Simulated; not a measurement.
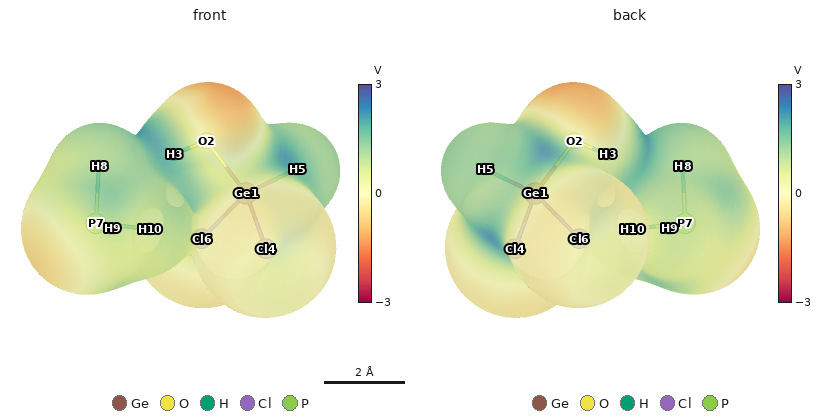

The picture shows: Cl2GeH2O···PH3. The molecular electrostatic potential painted on the density surface at 0.004 e/bohr³, seen from the front and from behind; the colour scale runs from red (negative) to blue (positive).

All numbers below come from RKS PBE-D4/def2-SVP.

The calculation's input:

```
crystal:
  periodic: [false, false, false]
  atoms:
    - { symbol: Ge, position_ang: [-0.072705, 0.264347, -0.155475] }
    - { symbol: O, position_ang: [-0.53559, -0.042206, 1.528962] }
    - { symbol: H, position_ang: [-0.467253, -0.990466, 1.7547] }
    - { symbol: Cl, position_ang: [2.06496, 0.371823, -0.51896] }
    - { symbol: H, position_ang: [-0.664261, 1.643158, -0.497327] }
    - { symbol: Cl, position_ang: [-0.911649, -1.24292, -1.477997] }
    - { symbol: P, position_ang: [1.832022, -2.339789, 1.186259] }
    - { symbol: H, position_ang: [1.220486, -3.310618, 2.066979] }
    - { symbol: H, position_ang: [0.739647, -2.41615, 0.255324] }
    - { symbol: H, position_ang: [1.292244, -1.238079, 1.914534] }
basis:
  gaussian: { orbitals: def2-SVP }
hamiltonian:
  xc: pbe
  dispersion: d4
relax:
  f_tol: 0.03
  max_steps: 50
output:
  orbitals: {}
```

Command:

```sh
dft run input.yaml --threads 4 --pin off --max-ram 5120MiB --backend cpu --events-out ev --progress --plain --runs-dir out
```

The fields are those of the relaxed geometry.

Q: Where is the surface potential most negative and most positive?

A: The most negative region (about −1.2 V) lies over O2, the most positive (about +2.2 V) over Ge1 and H3. O2 is a likely acceptor of a hydrogen bond.

Timing: a run of the PBE-D4/def2-SVP relaxation behind this (10 atoms in its input) took 71 s (wall time) on 4 threads of Intel Xeon Platinum 8259CL (Skylake/Cascade Lake), with a peak memory of 0.22 GiB. The host was shared, and the program was a development build.
